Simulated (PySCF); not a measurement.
# BSi2H7O2: geometry relaxation

System: BSi2H7O2, SMILES B[SiH2]O[SiH2]O.
Method: PBE0-D3(BJ)/def2-SVP geometry optimisation, gas phase (PySCF 2.14.0).

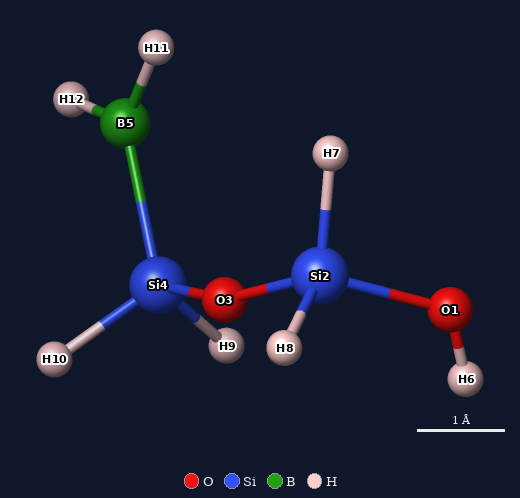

The structure as given in the input (ball-and-stick view, seen at a tilt; atoms are numbered from 1 in the order of the input). Bond lengths as drawn: B–H 1.16 Å, B–Si 1.97 Å, H–O 0.92 Å, H–Si 1.45 to 1.50 Å and O–Si 1.58 to 1.64 Å.

## Results in brief

| quantity | value |
| --- | --- |
| outcome | converged |
| total energy | −757.804828 hartree |
| dipole moment | 0.75 D |
| point group | C1 |
| hardware | 1 CPU thread, shared host |
| wall time | 91 s |
| peak memory | 0.58 GiB |

## Input
```
{"job": {"xc": "PBE0", "basis": "def2-SVP", "d3": "d3bj", "grid": 2, "kind": "geom", "shake": 0.01}, "charge": 0, "multiplicity": 1}
O      2.560552    -0.320815    -0.980801
Si     1.749755     0.571221     0.134367
O      0.364030    -0.148469     0.589395
Si    -1.107647    -0.715986     0.468219
B     -2.346811     0.524376    -0.436259
H      2.706893    -1.220445    -0.863421
H      1.493125     1.810115    -0.577257
H      2.529243     0.694202     1.372504
H     -0.992984    -2.021466    -0.183847
H     -1.450050    -1.029331     1.891230
H     -1.990920     1.545412    -0.867857
H     -3.476695     0.283601    -0.529274
```

The first line tells a small driver script what to run in PySCF; the rest is the geometry in Å.

Launch command:
```bash
OMP_NUM_THREADS=1 python <driver script> task.json out
```

## The program's output
```
step   0  E = -757.79032942  max force = 0.048732
step   1  E = -757.80363203  max force = 0.006871
step   2  E = -757.80390601  max force = 0.003078
step   3  E = -757.80407626  max force = 0.001713
step   4  E = -757.80425510  max force = 0.003251
step   5  E = -757.80443792  max force = 0.003680
step   6  E = -757.80461759  max force = 0.002272
step   7  E = -757.80471285  max force = 0.001252
step   8  E = -757.80474901  max force = 0.000900
step   9  E = -757.80477216  max force = 0.000998
step  10  E = -757.80478757  max force = 0.000860
step  11  E = -757.80480325  max force = 0.000692
step  12  E = -757.80481238  max force = 0.000790
step  13  E = -757.80481929  max force = 0.000890
step  14  E = -757.80482427  max force = 0.000576
step  15  E = -757.80482821  max force = 0.000316
optimisation converged
```

## Trajectory as extended XYZ (Å, eV, eV/Å), 16 frames, from step=0 to step=15
```
12
Properties=species:S:1:pos:R:3:forces:R:3 step=0 energy=-20620.52518
O     2.5606   -0.3208   -0.9808   -0.2428   2.2189  -0.7568
Si    1.7498    0.5712    0.1344    0.4133  -0.3302  -0.0147
O     0.3640   -0.1485    0.5894    2.3938   1.0540   0.1964
Si   -1.1077   -0.7160    0.4682   -1.8491  -0.9875   0.6477
B    -2.3468    0.5244   -0.4363    0.3544  -0.4443   0.3963
H     2.7069   -1.2205   -0.8634    0.4511  -2.5059   0.4301
H     1.4931    1.8101   -0.5773   -0.1250   0.7029  -0.1292
H     2.5292    0.6942    1.3725    0.2576   0.2344   0.3183
H    -0.9930   -2.0215   -0.1839   -0.2562  -0.6509  -0.5210
H    -1.4501   -1.0293    1.8912   -0.5191   0.0324   0.0231
H    -1.9909    1.5454   -0.8679    0.4201   0.9942  -0.4519
H    -3.4767    0.2836   -0.5293   -1.2982  -0.3183  -0.1383
12
Properties=species:S:1:pos:R:3:forces:R:3 step=1 energy=-20620.88716
O     2.6355   -0.3269   -1.0060   -0.0694   0.0890  -0.0855
Si    1.8354    0.5773    0.1287   -0.0127  -0.0191   0.0185
O     0.4296   -0.1481    0.5908    0.2034  -0.0038   0.1160
Si   -1.1115   -0.7398    0.4892   -0.3533  -0.0420  -0.0570
B    -2.4042    0.5025   -0.4200    0.1439   0.0791   0.0061
H     2.7970   -1.2564   -0.8255    0.0222  -0.0079   0.0818
H     1.5543    1.8848   -0.5180    0.0178  -0.0172  -0.0429
H     2.6581    0.7631    1.3596   -0.0384  -0.0489  -0.0087
H    -1.1063   -2.0463   -0.2522    0.0500   0.0031   0.0154
H    -1.6239   -1.0232    1.8727    0.1036   0.0109  -0.0299
H    -2.0520    1.5618   -0.8802   -0.0035   0.0443  -0.0291
H    -3.5732    0.2239   -0.5220   -0.0636  -0.0876   0.0152
12
Properties=species:S:1:pos:R:3:forces:R:3 step=2 energy=-20620.89461
O     2.6204   -0.3233   -1.0139   -0.0267   0.0094  -0.0975
Si    1.8315    0.5743    0.1316   -0.0505   0.0215   0.0043
O     0.4299   -0.1514    0.6012    0.1583  -0.0026   0.1047
Si   -1.1150   -0.7374    0.4905   -0.1311   0.0130  -0.0627
B    -2.3958    0.5116   -0.4233   -0.0068   0.0502  -0.0327
H     2.7927   -1.2486   -0.8208    0.0328  -0.0034   0.0531
H     1.5520    1.8813   -0.5170    0.0103   0.0001  -0.0123
H     2.6587    0.7461    1.3591   -0.0084  -0.0233   0.0106
H    -1.0951   -2.0439   -0.2496   -0.0027   0.0031  -0.0024
H    -1.6084   -1.0219    1.8764    0.0134   0.0002   0.0028
H    -2.0700    1.5768   -0.8942    0.0294  -0.0177   0.0162
H    -3.5621    0.2090   -0.5228   -0.0179  -0.0504   0.0160
12
Properties=species:S:1:pos:R:3:forces:R:3 step=3 energy=-20620.89925
O     2.5977   -0.3160   -1.0314   -0.0120  -0.0437  -0.0614
Si    1.8253    0.5724    0.1329   -0.0383   0.0500  -0.0249
O     0.4331   -0.1560    0.6211    0.0350  -0.0252   0.0881
Si   -1.1182   -0.7337    0.4962    0.0394   0.0251  -0.0420
B    -2.3897    0.5145   -0.4274   -0.0644   0.0070  -0.0310
H     2.7983   -1.2323   -0.8200    0.0384   0.0075   0.0169
H     1.5398    1.8802   -0.5120    0.0033   0.0083   0.0136
H     2.6672    0.7297    1.3515    0.0101  -0.0028   0.0107
H    -1.0914   -2.0392   -0.2445   -0.0220  -0.0027  -0.0110
H    -1.6067   -1.0196    1.8816   -0.0306  -0.0034   0.0165
H    -2.0631    1.5791   -0.8991    0.0050  -0.0244   0.0172
H    -3.5536    0.1936   -0.5318    0.0361   0.0044   0.0073
12
Properties=species:S:1:pos:R:3:forces:R:3 step=4 energy=-20620.90411
O     2.5566   -0.3043   -1.0616   -0.0116  -0.0659   0.0231
Si    1.8126    0.5695    0.1351    0.0031   0.0538  -0.0711
O     0.4396   -0.1676    0.6610   -0.0946  -0.0572   0.0728
Si   -1.1195   -0.7320    0.5105    0.1672   0.0401  -0.0246
B    -2.3739    0.5158   -0.4354   -0.0671  -0.0463  -0.0033
H     2.8186   -1.2005   -0.8286    0.0315   0.0215  -0.0266
H     1.5054    1.8795   -0.4955   -0.0044   0.0109   0.0300
H     2.6883    0.7125    1.3315    0.0171   0.0114   0.0006
H    -1.0908   -2.0364   -0.2326   -0.0249  -0.0026  -0.0090
H    -1.6212   -1.0175    1.8911   -0.0463   0.0009   0.0073
H    -2.0452    1.5788   -0.9071   -0.0117  -0.0133   0.0076
H    -3.5318    0.1750   -0.5512    0.0417   0.0467  -0.0068
12
Properties=species:S:1:pos:R:3:forces:R:3 step=5 energy=-20620.90909
O     2.5004   -0.2917   -1.0936   -0.0072  -0.0517   0.0991
Si    1.7921    0.5657    0.1395    0.0414   0.0360  -0.1082
O     0.4477   -0.1870    0.7170   -0.1541  -0.0709   0.0570
Si   -1.1170   -0.7350    0.5302    0.1893   0.0382  -0.0187
B    -2.3471    0.5134   -0.4466   -0.0294  -0.0751   0.0278
H     2.8502   -1.1548   -0.8492    0.0089   0.0265  -0.0547
H     1.4462    1.8765   -0.4689   -0.0098   0.0090   0.0296
H     2.7155    0.7038    1.3005    0.0125   0.0168  -0.0056
H    -1.0897   -2.0387   -0.2145   -0.0117  -0.0024  -0.0015
H    -1.6505   -1.0155    1.8999   -0.0388   0.0043   0.0009
H    -2.0099    1.5738   -0.9157   -0.0229   0.0054  -0.0076
H    -3.4991    0.1621   -0.5814    0.0218   0.0639  -0.0182
12
Properties=species:S:1:pos:R:3:forces:R:3 step=6 energy=-20620.91398
O     2.4327   -0.2806   -1.1192   -0.0049  -0.0102   0.1168
Si    1.7639    0.5617    0.1477    0.0582   0.0109  -0.1046
O     0.4563   -0.2128    0.7846   -0.1121  -0.0554   0.0380
Si   -1.1091   -0.7443    0.5525    0.1017   0.0157  -0.0184
B    -2.3070    0.5075   -0.4611    0.0174  -0.0641   0.0450
H     2.8804   -1.0996   -0.8840   -0.0168   0.0153  -0.0498
H     1.3644    1.8692   -0.4341   -0.0087   0.0028   0.0144
H     2.7403    0.7092    1.2634    0.0002   0.0139  -0.0055
H    -1.0822   -2.0490   -0.1910    0.0067  -0.0022   0.0083
H    -1.6902   -1.0141    1.9055   -0.0141   0.0054  -0.0051
H    -1.9550    1.5647   -0.9250   -0.0209   0.0177  -0.0176
H    -3.4556    0.1608   -0.6221   -0.0068   0.0502  -0.0216
12
Properties=species:S:1:pos:R:3:forces:R:3 step=7 energy=-20620.91657
O     2.3738   -0.2717   -1.1324   -0.0012   0.0249   0.0644
Si    1.7394    0.5607    0.1570    0.0354  -0.0027  -0.0576
O     0.4626   -0.2333    0.8381   -0.0171  -0.0172   0.0255
Si   -1.0990   -0.7563    0.5701   -0.0112  -0.0097  -0.0235
B    -2.2667    0.5002   -0.4739    0.0329  -0.0275   0.0326
H     2.8814   -1.0612   -0.9225   -0.0224  -0.0057  -0.0204
H     1.2947    1.8635   -0.4022   -0.0011  -0.0021  -0.0021
H     2.7540    0.7230    1.2358   -0.0078   0.0053  -0.0014
H    -1.0667   -2.0645   -0.1669    0.0137  -0.0024   0.0130
H    -1.7212   -1.0128    1.9078    0.0068   0.0028  -0.0037
H    -1.8977    1.5539   -0.9334   -0.0093   0.0137  -0.0132
H    -3.4158    0.1711   -0.6602   -0.0186   0.0207  -0.0137
12
Properties=species:S:1:pos:R:3:forces:R:3 step=8 energy=-20620.91755
O     2.3606   -0.2660   -1.1327    0.0055   0.0293   0.0083
Si    1.7352    0.5644    0.1602   -0.0013  -0.0082  -0.0151
O     0.4631   -0.2350    0.8464    0.0332   0.0061   0.0294
Si   -1.0951   -0.7622    0.5733   -0.0463  -0.0132  -0.0249
B    -2.2555    0.4956   -0.4777    0.0193  -0.0027   0.0103
H     2.8609   -1.0632   -0.9368   -0.0146  -0.0133  -0.0001
H     1.2836    1.8672   -0.3932    0.0028  -0.0032  -0.0086
H     2.7544    0.7301    1.2340   -0.0066  -0.0002   0.0009
H    -1.0562   -2.0741   -0.1563    0.0091  -0.0019   0.0091
H    -1.7259   -1.0125    1.9082    0.0107   0.0008  -0.0009
H    -1.8788    1.5476   -0.9364   -0.0002   0.0047  -0.0045
H    -3.4075    0.1807   -0.6716   -0.0118   0.0018  -0.0039
12
Properties=species:S:1:pos:R:3:forces:R:3 step=9 energy=-20620.91818
O     2.3455   -0.2560   -1.1358    0.0157   0.0172  -0.0328
Si    1.7311    0.5690    0.1641   -0.0240  -0.0051   0.0160
O     0.4637   -0.2350    0.8551    0.0513   0.0191   0.0264
Si   -1.0917   -0.7673    0.5775   -0.0452  -0.0123  -0.0166
B    -2.2437    0.4900   -0.4833   -0.0007   0.0127  -0.0097
H     2.8300   -1.0660   -0.9540   -0.0091  -0.0148   0.0114
H     1.2774    1.8736   -0.3829    0.0011  -0.0013  -0.0065
H     2.7545    0.7321    1.2339   -0.0006  -0.0017   0.0007
H    -1.0444   -2.0846   -0.1414    0.0013  -0.0007   0.0024
H    -1.7277   -1.0097    1.9111    0.0055  -0.0006   0.0018
H    -1.8577    1.5390   -0.9426    0.0046  -0.0037   0.0029
H    -3.3981    0.1874   -0.6845    0.0001  -0.0088   0.0040
12
Properties=species:S:1:pos:R:3:forces:R:3 step=10 energy=-20620.91860
O     2.3245   -0.2438   -1.1430    0.0183   0.0046  -0.0442
Si    1.7259    0.5733    0.1688   -0.0250  -0.0015   0.0250
O     0.4660   -0.2350    0.8688    0.0369   0.0187   0.0174
Si   -1.0880   -0.7707    0.5845   -0.0230  -0.0071  -0.0050
B    -2.2296    0.4839   -0.4909   -0.0123   0.0163  -0.0174
H     2.7950   -1.0649   -0.9747   -0.0067  -0.0114   0.0139
H     1.2695    1.8812   -0.3680   -0.0007   0.0005  -0.0010
H     2.7586    0.7293    1.2305    0.0045  -0.0003  -0.0013
H    -1.0334   -2.0936   -0.1231   -0.0041   0.0003  -0.0026
H    -1.7306   -1.0040    1.9163   -0.0001  -0.0005   0.0023
H    -1.8345    1.5289   -0.9522    0.0050  -0.0076   0.0057
H    -3.3846    0.1882   -0.6998    0.0073  -0.0119   0.0072
12
Properties=species:S:1:pos:R:3:forces:R:3 step=11 energy=-20620.91903
O     2.2868   -0.2238   -1.1580    0.0117  -0.0076  -0.0356
Si    1.7192    0.5796    0.1764   -0.0108   0.0026   0.0198
O     0.4714   -0.2337    0.8926   -0.0025   0.0095   0.0031
Si   -1.0815   -0.7727    0.5980    0.0159   0.0023   0.0091
B    -2.2074    0.4732   -0.5040   -0.0177   0.0120  -0.0172
H     2.7350   -1.0613   -1.0095   -0.0025  -0.0052   0.0106
H     1.2596    1.8951   -0.3388   -0.0015   0.0020   0.0065
H     2.7715    0.7191    1.2208    0.0073   0.0017  -0.0047
H    -1.0181   -2.1043   -0.0921   -0.0079   0.0007  -0.0069
H    -1.7356   -0.9908    1.9266   -0.0054   0.0007   0.0021
H    -1.8009    1.5112   -0.9711    0.0029  -0.0078   0.0055
H    -3.3614    0.1810   -0.7236    0.0105  -0.0109   0.0076
12
Properties=species:S:1:pos:R:3:forces:R:3 step=12 energy=-20620.91928
O     2.2535   -0.2069   -1.1728    0.0011  -0.0120  -0.0117
Si    1.7166    0.5847    0.1823    0.0060   0.0009   0.0030
O     0.4773   -0.2301    0.9116   -0.0356   0.0006  -0.0057
Si   -1.0754   -0.7707    0.6109    0.0406   0.0083   0.0145
B    -2.1913    0.4629   -0.5150   -0.0126   0.0030  -0.0086
H     2.6808   -1.0580   -1.0399    0.0010   0.0018   0.0030
H     1.2581    1.9094   -0.3097   -0.0010   0.0027   0.0088
H     2.7885    0.7044    1.2092    0.0061   0.0023  -0.0049
H    -1.0077   -2.1094   -0.0650   -0.0069   0.0007  -0.0064
H    -1.7388   -0.9750    1.9369   -0.0060   0.0021   0.0011
H    -1.7799    1.4948   -0.9908    0.0002  -0.0041   0.0024
H    -3.3429    0.1665   -0.7406    0.0069  -0.0063   0.0045
12
Properties=species:S:1:pos:R:3:forces:R:3 step=13 energy=-20620.91947
O     2.2303   -0.1958   -1.1849   -0.0088  -0.0090   0.0128
Si    1.7185    0.5878    0.1857    0.0164  -0.0034  -0.0134
O     0.4820   -0.2247    0.9227   -0.0457  -0.0017  -0.0073
Si   -1.0709   -0.7654    0.6209    0.0415   0.0074   0.0103
B    -2.1842    0.4546   -0.5222   -0.0020  -0.0050   0.0025
H     2.6427   -1.0560   -1.0620    0.0036   0.0059  -0.0046
H     1.2650    1.9216   -0.2857    0.0001   0.0017   0.0055
H     2.8058    0.6882    1.1984    0.0020   0.0011  -0.0028
H    -1.0032   -2.1092   -0.0452   -0.0027   0.0002  -0.0021
H    -1.7397   -0.9588    1.9459   -0.0030   0.0026   0.0004
H    -1.7747    1.4821   -1.0082   -0.0018   0.0007  -0.0014
H    -3.3329    0.1484   -0.7480    0.0003  -0.0005   0.0002
12
Properties=species:S:1:pos:R:3:forces:R:3 step=14 energy=-20620.91960
O     2.2169   -0.1911   -1.1929   -0.0126  -0.0025   0.0219
Si    1.7218    0.5886    0.1865    0.0157  -0.0067  -0.0173
O     0.4848   -0.2196    0.9275   -0.0296   0.0048  -0.0047
Si   -1.0681   -0.7597    0.6275    0.0204  -0.0006   0.0018
B    -2.1835    0.4490   -0.5254    0.0058  -0.0069   0.0082
H     2.6253   -1.0541   -1.0763    0.0043   0.0054  -0.0075
H     1.2738    1.9291   -0.2710    0.0013   0.0000   0.0000
H     2.8188    0.6751    1.1900   -0.0013  -0.0012  -0.0005
H    -1.0024   -2.1068   -0.0327    0.0015  -0.0003   0.0027
H    -1.7394   -0.9453    1.9524    0.0007   0.0021   0.0004
H    -1.7792    1.4741   -1.0202   -0.0021   0.0030  -0.0030
H    -3.3302    0.1335   -0.7481   -0.0042   0.0029  -0.0022
12
Properties=species:S:1:pos:R:3:forces:R:3 step=15 energy=-20620.91971
O     2.2047   -0.1879   -1.2004   -0.0108   0.0013   0.0163
Si    1.7252    0.5889    0.1859    0.0074  -0.0080  -0.0100
O     0.4866   -0.2138    0.9306   -0.0039   0.0148  -0.0016
Si   -1.0657   -0.7545    0.6339   -0.0045  -0.0100  -0.0050
B    -2.1839    0.4435   -0.5271    0.0077  -0.0045   0.0081
H     2.6121   -1.0522   -1.0912    0.0044   0.0029  -0.0060
H     1.2837    1.9354   -0.2601    0.0017  -0.0008  -0.0040
H     2.8299    0.6624    1.1820   -0.0024  -0.0029   0.0006
H    -1.0013   -2.1053   -0.0190    0.0036  -0.0006   0.0058
H    -1.7383   -0.9316    1.9593    0.0031   0.0011   0.0008
H    -1.7845    1.4664   -1.0305   -0.0013   0.0028  -0.0024
H    -3.3295    0.1213   -0.7463   -0.0049   0.0040  -0.0026
```

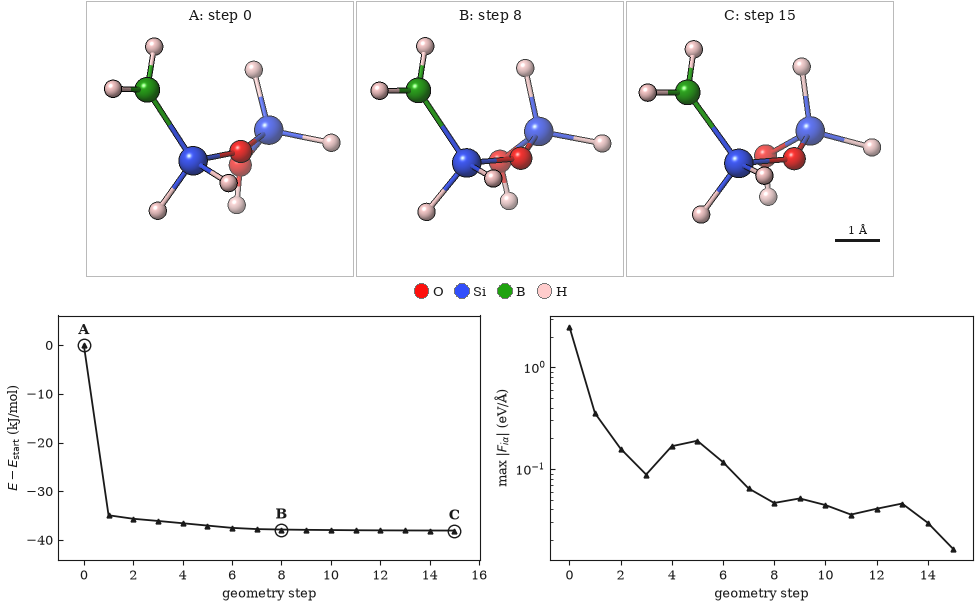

Frames of the relaxation (ball-and-stick view, seen at a tilt) above the curves, on which the letters mark them (steps are counted from 0).

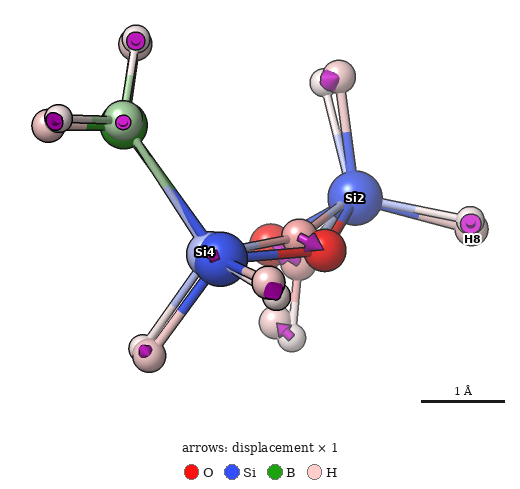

Start (faint) and end (solid) with the displacements as pink arrows, at true length (ball-and-stick view, seen at a tilt). The two geometries are laid on each other by the best rigid fit. After 15 geometry steps the energy has fallen by 38.1 kJ/mol. The largest force component goes from 2.5 to 0.016 eV/Å. The atom that moves furthest after the best rigid fit is O1 (0.42 Å). By element the largest moves are O 0.42 Å, H 0.39 Å, B 0.20 Å, Si 0.16 Å. Among the contacts that change: O3–Si4 1.582 → 1.670 Å, B5–H11 1.164 → 1.208 Å, O1–H6 0.919 → 0.962 Å, Si4–H9 1.464 → 1.502 Å. Among the angles that change: Si2–O3–Si4 158.4° → 140.7°, B5–Si4–H9 113.9° → 108.0°, B5–Si4–H10 115.1° → 109.4°. (Atoms are counted from 1 in the order of the input.)

Hardware: one thread of Arm Neoverse V1. The machine was shared with other jobs.
